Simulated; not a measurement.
# C₂H₅B (BH2(vinyl)): what the fields show

```xyz
8

B     0.6720    1.0225   -0.4036
H     1.3605    1.4017   -1.3046
H     0.4502    1.7564    0.5163
C     0.0606   -0.3859   -0.3900
C    -0.7075   -0.7930    0.6336
H     0.2306   -1.0916   -1.2026
H    -0.9086   -0.1284    1.4699
H    -1.1578   -1.7817    0.6809
```

Geometry: r2SCAN-D4/def2-TZVP.

Computed with an electronic-structure code, RKS PBE0-D4/def2-TZVP.

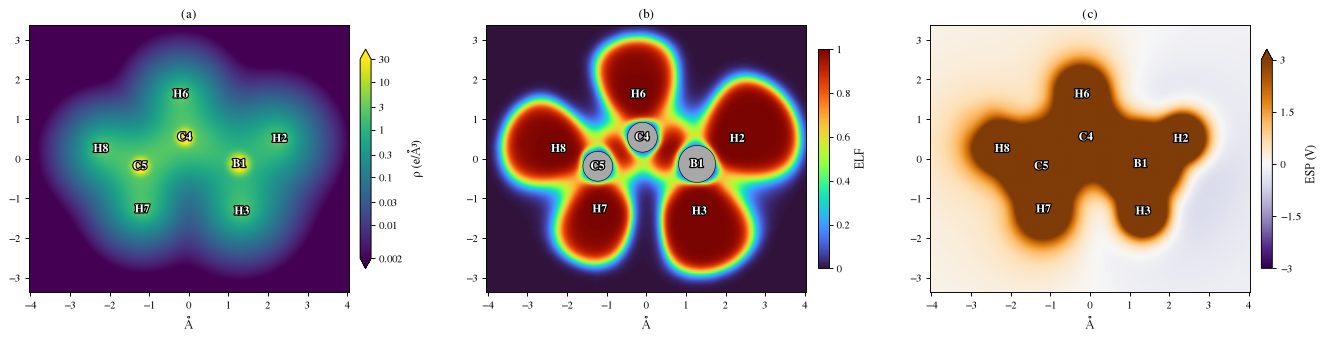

Figure 1. (a) total electron density; (b) electron localisation function; (c) molecular electrostatic potential on the molecular plane. Grey discs cover the atomic cores in the ELF map.

Interpret the plot.

Atoms in the plane: B, H and C.
C–C (1.34 Å): the density is about 2.3 e/Å³ at the midpoint; the ELF peaks at about 0.95 between the atoms: a multiple bond.
C–B (1.54 Å): the density is about 1.5 e/Å³ at the midpoint; the ELF peaks at about 1 between the atoms: localised, covalent bonding.
C–H (1.09 Å): the density is about 2 e/Å³ at the midpoint; the ELF climbs to about 1 towards the hydrogen, as it does in any bond to H; a covalent bond by its length.
B–H (1.20 Å): ρ is about 1.3 e/Å³ halfway; the ELF climbs to about 1 towards the hydrogen; an ordinary covalent bond to hydrogen.
In this plane, outside the dense part of the molecule, the potential is most negative (−0.5 V) near H2.

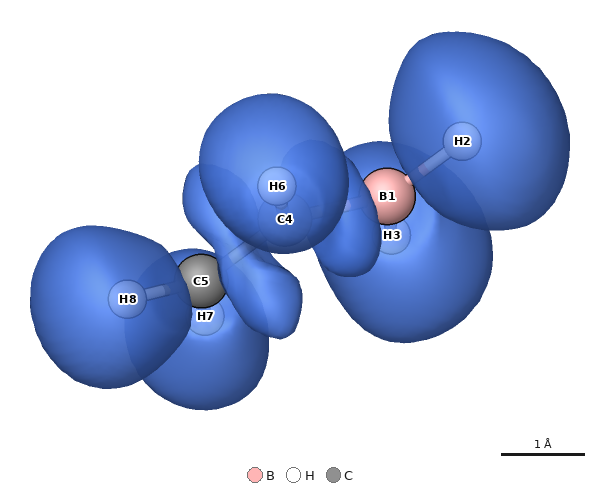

Figure 2. Isosurface of the electron localisation function at 0.75 (blue), seen at an oblique angle. Only the valence region is drawn (cores and ρ < 0.01 e/Å³ removed).

What do the ELF domains correspond to?

The ELF exceeds this value in one region between bonded B–C atoms (shared pairs), one region between bonded C–C atoms (shared pairs) and five regions around hydrogen nuclei.

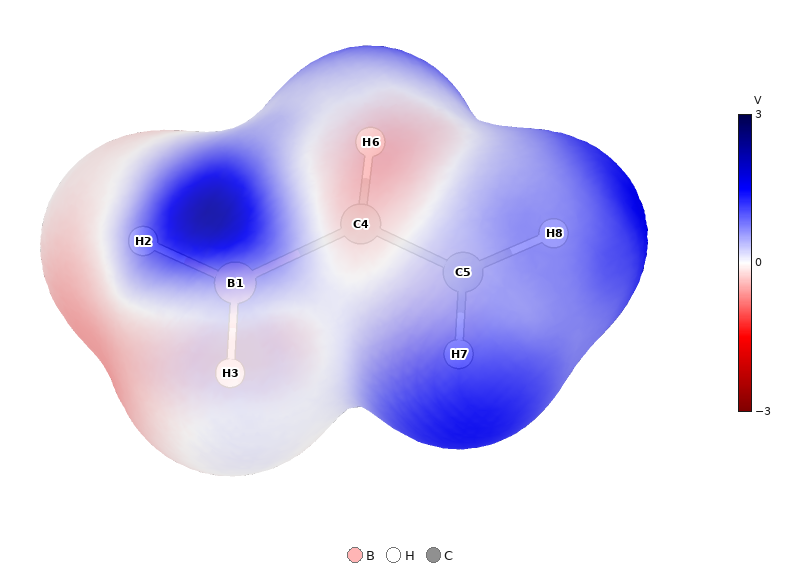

Figure 3. The electrostatic potential painted on the density surface at 0.004 e/bohr³, seen at a tilt; the colour scale runs from red (negative) to blue (positive).

Where is the surface potential most negative and most positive?

The most negative region (about −0.5 V) lies over H3, the most positive (about +2.1 V) over B1.

Run time: the PBE0-D4/def2-TZVP single point behind this (8 atoms in its input) took 1 s on 4 threads of Arm Neoverse V1. Command: `dft run in.yaml --threads 4 --pin off --events-out ev --progress --plain --max-ram 3916MiB`. The host was shared, and the program was a development build.
